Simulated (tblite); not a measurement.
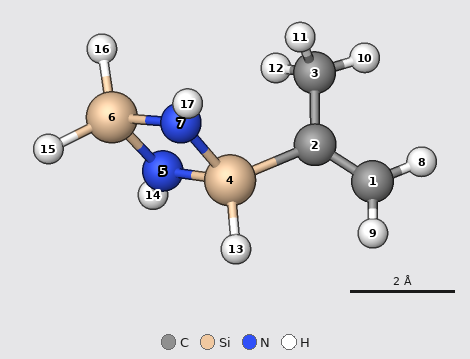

Figure 1. The structure (ball-and-stick view, seen at a tilt; atoms are numbered from 1 in the order of the input).

**Frequency calculation, with input and output: C3H10N2Si2**

- system: C3H10N2Si2
- method: GFN2-xTB harmonic vibrations, gas phase (tblite 0.8.0)

It belongs to a series of runs on one base structure; here: H on Si replaced by isopropenyl.

## Input file
```
{"job": {"kind": "ir", "xc": "GFN2-xTB", "basis": "xTB"}, "charge": 0, "multiplicity": 1}
C     -2.488234     0.877521     0.401823
C     -1.380518     0.159939     0.289506
C     -1.407642    -1.336943     0.299607
Si     0.309535     0.970148     0.114029
N      1.273280     0.357730    -1.204076
Si     2.563435    -0.290913    -0.237089
N      1.562915     0.237589     1.080314
H     -3.464741     0.425696     0.501127
H     -2.467161     1.954393     0.399950
H     -2.426369    -1.721788     0.315901
H     -0.874788    -1.704757     1.175322
H     -0.890216    -1.721995    -0.577180
H      0.257228     2.430182     0.200738
H      1.188054     0.471207    -2.196108
H      3.830736     0.423814    -0.360070
H      2.695713    -1.742286    -0.336366
H      1.711775     0.222492     2.071043
```

The first line tells a small driver script what to run in tblite; the rest is the geometry in Å.

Hardware: 1 CPU thread, shared host.

Run as:
```bash
OMP_NUM_THREADS=1 python <driver script> task.json out
```

## Log
```
mode    cm-1     km/mol
  1      32.1      0.12
  2      67.6      5.37
  3     104.3      0.58
  4     128.4      0.21
  5     157.4     58.10
  6     175.4      0.68
  7     279.7     18.87
  8     358.1     96.62
  9     375.7      5.30
 10     390.6     44.38
 11     438.0      0.03
 12     456.2     11.58
 13     505.8      5.74
 14     554.3     91.97
 15     604.9    105.19
 16     636.5     32.33
 17     681.9      0.92
 18     700.2    174.81
 19     756.8      4.87
 20     787.4    343.24
 21     840.9    146.45
 22     858.4    414.69
 23     906.9     57.47
 24     926.7      2.61
 25     969.0      8.96
 26    1010.8     19.20
 27    1037.5      1.83
 28    1062.4      0.13
 29    1103.1    411.99
 30    1230.7     16.36
 31    1393.8      2.93
 32    1427.0      1.14
 33    1470.6      5.36
 34    1483.2      6.06
 35    1693.7      9.25
 36    2231.5     75.90
 37    2238.2    909.64
 38    2270.0    266.05
 39    3006.7     25.44
 40    3011.4     45.88
 41    3024.0     17.83
 42    3061.5     68.07
 43    3106.9     51.05
 44    3531.4     10.69
 45    3541.3      0.16
```

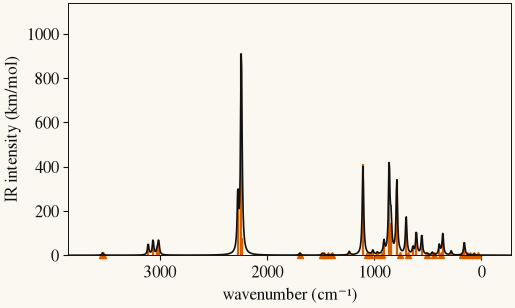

Figure 2. Harmonic infrared spectrum, unscaled: sticks (degenerate modes added up, dark ones marked on the axis) with a Lorentzian envelope of 16 cm⁻¹ full width, scaled to the tallest stick. 45 modes from 32 to 3541 cm⁻¹, none imaginary. The strongest line is at 2238 cm⁻¹ (910 km/mol).

## Summary

| quantity | value |
| --- | --- |
| outcome | converged |
| total energy | −567.3707 eV |
| zero-point energy | 78.0960 kcal/mol |
| wall time | 1.1 s |
| peak memory | 0.18 GiB |

Hardware: one thread of Arm Neoverse N1. The machine was shared with other jobs.
